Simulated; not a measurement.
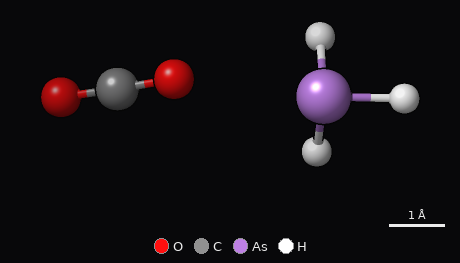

This is the input geometry for a relaxation of CH3AsO2 (coarse preliminary run). The picture is a ball-and-stick view, seen at a tilt.

All numbers below come from RKS PBE-D4/def2-SVP.

Input file:
```yaml
crystal:
  periodic: [false, false, false]
  atoms:
    - {symbol: O, position_ang: [0.040800, 0.261000, -1.310700]}
    - {symbol: C, position_ang: [-0.081400, -0.040600, -2.408100]}
    - {symbol: O, position_ang: [-0.165300, -0.343900, -3.506900]}
    - {symbol: As, position_ang: [-0.277000, 0.562400, 1.616900]}
    - {symbol: H, position_ang: [1.137300, 0.243000, 1.259700]}
    - {symbol: H, position_ang: [0.009000, 0.168700, 3.028300]}
    - {symbol: H, position_ang: [-0.663400, -0.850400, 1.320700]}
basis:
  gaussian: {orbitals: def2-SVP}
hamiltonian: {xc: pbe, dispersion: d4}
relax: {f_tol: 0.03, max_steps: 250}
```

Launched with:
```bash
dft run in.yaml --threads 4 --pin off --events-out ev --progress --plain --max-ram 9574MiB
```

> Predict the outcome.

The largest move after the best rigid fit is that of O3, 0.24 Å. Largest moves by element: O 0.24 Å, H 0.22 Å, C 0.21 Å, As 0.18 Å. Near-neighbour distances that change, for instance: As4–H5 1.493 → 1.539 Å, C2–O3 1.143 → 1.174 Å. After 4 geometry steps the energy has fallen by 19.9 kJ/mol. The largest force component goes from 3.4 to 0.016 eV/Å. The run took 3.5 s on 4 threads of Arm Neoverse V2 (shared host).

Final geometry:

```xyz
7

O     0.0927    0.2774   -1.5024
C    -0.0751   -0.0548   -2.6162
O    -0.2412   -0.3861   -3.7297
As   -0.2692    0.5801    1.7910
H     1.1985    0.2988    1.4241
H    -0.0270    0.1330    3.2472
H    -0.6787   -0.8482    1.3858
```

The end point in the same view:

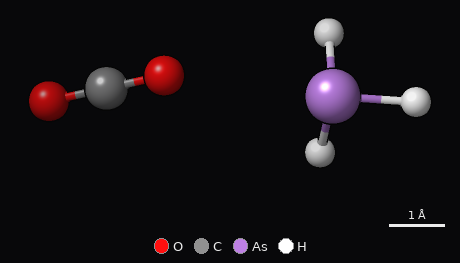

Limits of the set-up: the start holds two separate molecules, 2.8 Å apart at their closest, whose relative position is a soft coordinate.
